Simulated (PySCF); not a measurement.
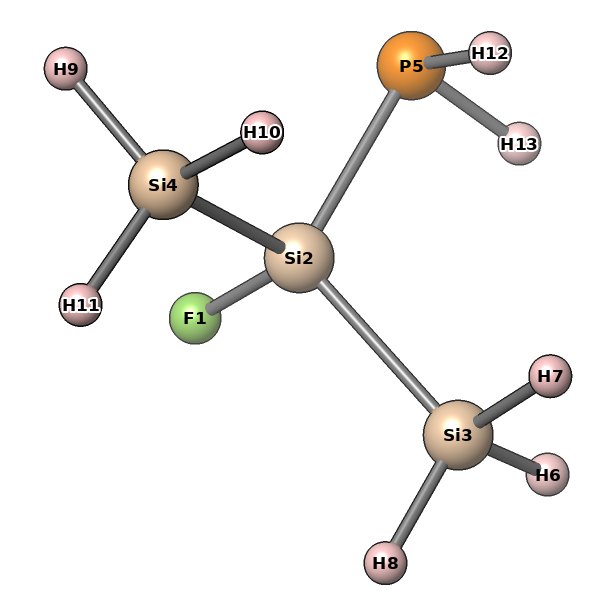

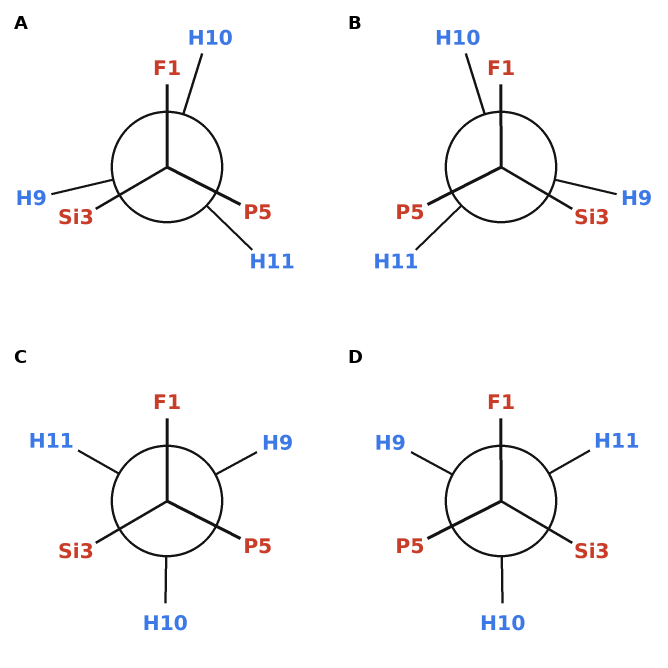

Distant atoms are faded towards the background colour. Bonds that would overlap in a projection are set slightly apart. The geometry was computed by an optimisation with PBE0-D3(BJ)/def2-SVP. No frequency run is at hand to confirm it as a minimum.

> Which Newman projection shows the view along Si2–Si4, with Si2 in front?

D. The torsion angle P5–Si2–Si4–H9 is 56°, synclinal (gauche).

Time and hardware: the PBE0-D3(BJ)/def2-SVP geometry optimisation behind this (13 atoms in its input) needed 50 s of wall time on one thread of Arm Neoverse V1, with a peak memory of 0.59 GiB. The host was shared, so the time is rough.
